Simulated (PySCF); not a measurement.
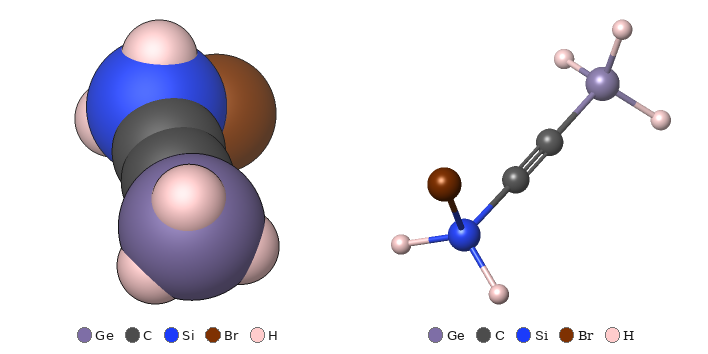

Both panels show the same species.

The geometry was computed by an optimisation with GFN2-xTB. No frequency run is at hand to confirm it as a minimum.

What is the molecular formula?

C₂H₅BrGeSi, 10 atoms: 2 carbon, 5 hydrogen, 1 bromine, 1 germanium and 1 silicon.

How many bonds of each kind are drawn?

3 Ge–H, 2 Si–H, 1 C–Ge, 1 C–C, 1 C–Si, 1 Br–Si.

More results for the same structure follow; atom numbers are the same in all pictures, views and colours differ.

### Geometry

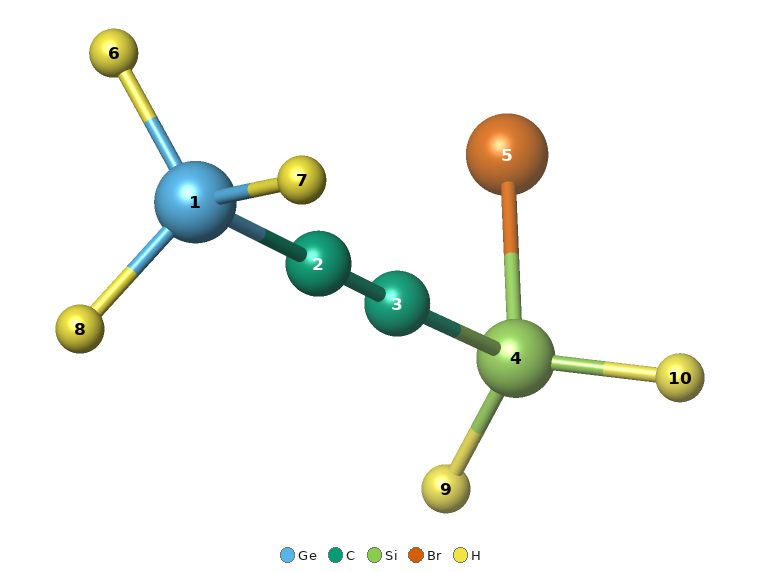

Numbered structure. No frequency run is at hand to confirm it as a minimum.

Estimate the angles C2–Ge1–H6, C2–Ge1–H7, C2–Ge1–H8, Ge1–C2–C3, C2–C3–Si4, C3–Si4–Br5, C3–Si4–H9, C3–Si4–H10, Br5–Si4–H9, Br5–Si4–H10.

```csv
angle,degrees
C2–Ge1–H6,108.6
C2–Ge1–H7,108.2
C2–Ge1–H8,108.1
Ge1–C2–C3,179.7
C2–C3–Si4,178.2
C3–Si4–Br5,106.4
C3–Si4–H9,111.3
C3–Si4–H10,111.3
Br5–Si4–H9,105.9
Br5–Si4–H10,105.9
```

### Quadrupole coupling

No frequency run is at hand to confirm it as a minimum. Electric field gradients from the ground-state density, PBE0/pcSseg-1 (PySCF 2.14.0), non-relativistic apart from any core potentials.

Give the largest field-gradient component, the quadrupole coupling constant and the asymmetry for 73Ge at Ge1 (Q = −196 mb), 79Br at Br5 (Q = 313 mb), 2H at H6 (Q = 2.86 mb), 2H at H7 (Q = 2.86 mb), 2H at H8 (Q = 2.86 mb), 2H at H9 (Q = 2.86 mb).

| atom | V_zz (a.u.) | e²qQ/h (MHz) | η |
| --- | --- | --- | --- |
| Ge1 | 1.013 | −46.7 | 0.03 |
| Br5 | 4.878 | 358.7 | 0.04 |
| H6 | 0.165 | 0.111 | 0.01 |
| H7 | 0.163 | 0.110 | 0.01 |
| H8 | 0.163 | 0.110 | 0.01 |
| H9 | 0.164 | 0.110 | 0.01 |

### NMR shielding

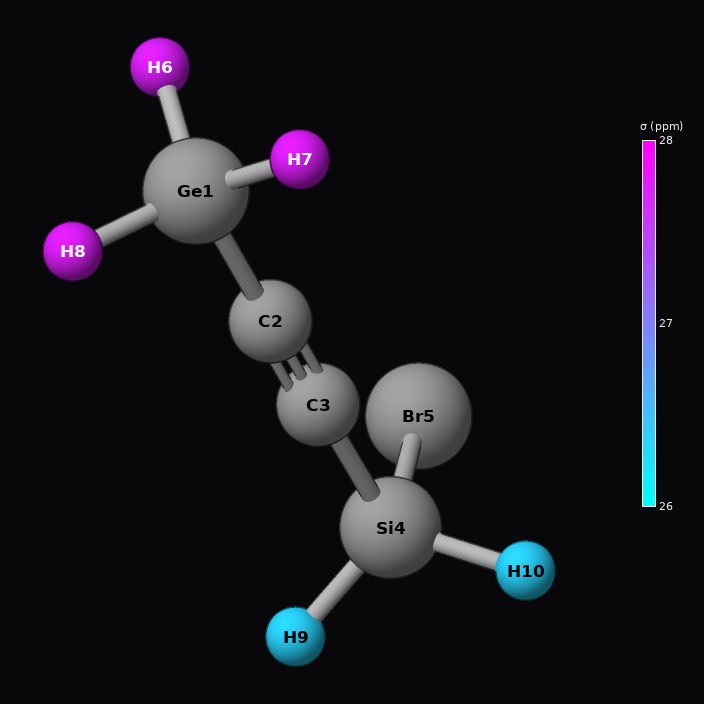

Atoms are coloured by their isotropic NMR shieldings (H only, the others grey). No frequency run is at hand to confirm it as a minimum. Properties computed with GIAO PBE0/pcSseg-1 NMR shielding, non-relativistic, gas phase (PySCF 2.14.0).

Give the isotropic NMR shieldings of the H atoms atom by atom.

```json
{"atom": "H6", "σ (ppm)": "27.74"}
{"atom": "H7", "σ (ppm)": "27.76"}
{"atom": "H8", "σ (ppm)": "27.76"}
{"atom": "H9", "σ (ppm)": "26.33"}
{"atom": "H10", "σ (ppm)": "26.33"}
```

### Dipole moment

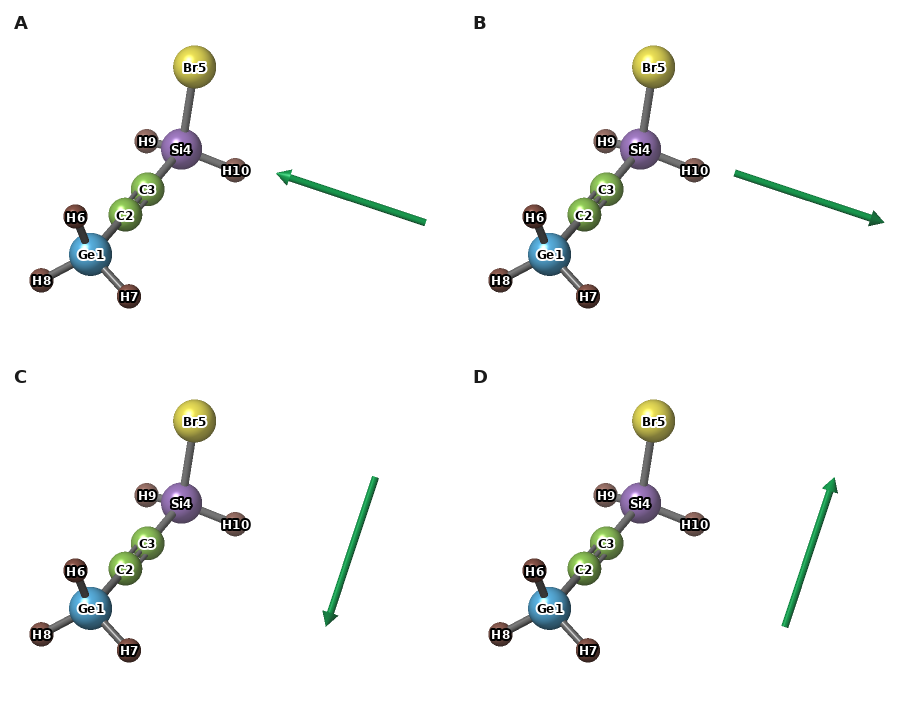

The same molecule four times, each with an arrow. No frequency run is at hand to confirm it as a minimum. Method: PBE0/pcSseg-1, gas phase (PySCF 2.14.0).

Which arrow points along the dipole moment, from the negative to the positive end?

C. The dipole moment is 2.07 D; it points from the side of Br5 to the side of H8 (the outermost atoms at the two ends).

### Polarisability

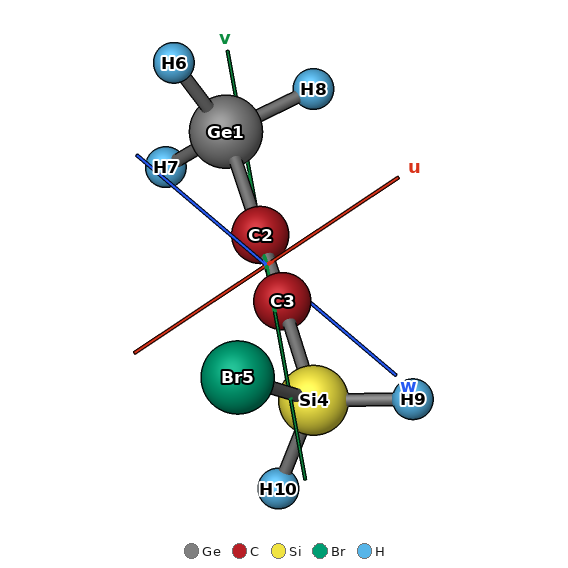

The lines u, v and w are the principal axes of the static dipole polarisability. No frequency run is at hand to confirm it as a minimum. Computed with PBE0/def2-SVPD (PySCF 2.14.0).

Along which axis is the molecule most polarisable, and along which least?

Most along v (close to the long direction Ge1···Br5), least along u.

Give the three principal values.

u 77.9, v 139.5, w 90.4 bohr³; mean 102.6, anisotropy 56.4 bohr³.

The geometry is semi-empirical. Around Br, Ge, Si such bond lengths and angles can be off by a tenth of an ångström or more and by several degrees, and values that hang on the shape move with them.

Wall time of the runs with 10 atoms in the input: PBE0/pcSseg-1 NMR shielding, 34 s; TDDFT PBE0/def2-SVPD, 40 s. They ran on one thread of Arm Neoverse N1. Each time covers all that its run computed. The hosts were shared with other jobs.
